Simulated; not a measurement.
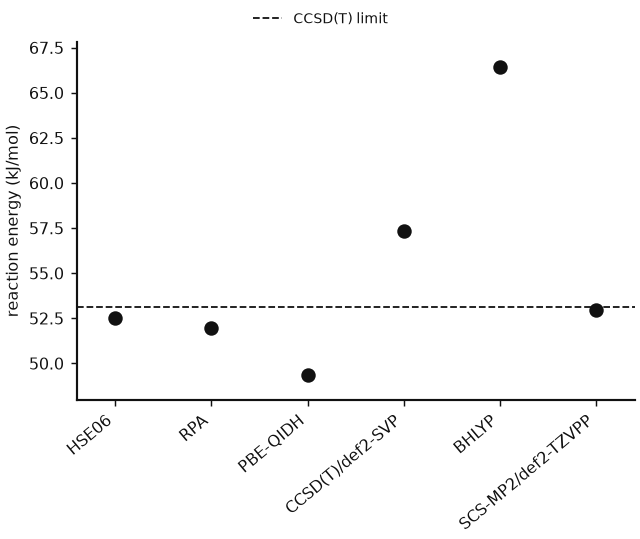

Electronic reaction energy of CH₃F₃OSn (FC(F)(F)[O][SnH3]) + CH₆Sn ([CH3][SnH3]) → CH₈Sn₂ ([SnH3][CH2][SnH3]) + CHF₃O (OC(F)(F)F) (SMILES in brackets) at several levels (functionals in def2-TZVPP unless a basis is named), isolated molecules at PBE0-D4 triple-zeta geometries, minima by their frequencies, no zero-point or thermal terms. The line is frozen-core CCSD(T) at the basis limit (MP2 extrapolated from triple and quadruple zeta, plus CCSD(T) less MP2 in a smaller set). RPA and PBE-QIDH hold a correlation term that converges slowly with the basis, so part of the distance to the limit is basis error. No dispersion term is added to PBE-QIDH. The distance of CCSD(T)/def2-SVP and SCS-MP2/def2-TZVPP to the limit includes basis error. Core potentials past Kr.

What do zero-point energy and temperature add?

Zero-point change 1.3 kJ/mol; at 298.15 K and 1 bar the CCSD(T) limit plus thermal terms gives an enthalpy of reaction of 54.2 and a free energy of 51.1 kJ/mol (harmonic PBE0-D4 modes, ideal gas).

Which level comes closest to the line (CCSD(T) limit), and which misses most?

Closest SCS-MP2/def2-TZVPP (53.0 kJ/mol), against 53.1 kJ/mol; farthest BHLYP (66.4 kJ/mol).

Note: outer-core shells are correlated without core-valence functions, which makes the correlated values less sure; spin-orbit coupling is left out, and with Sn it can shift these values.
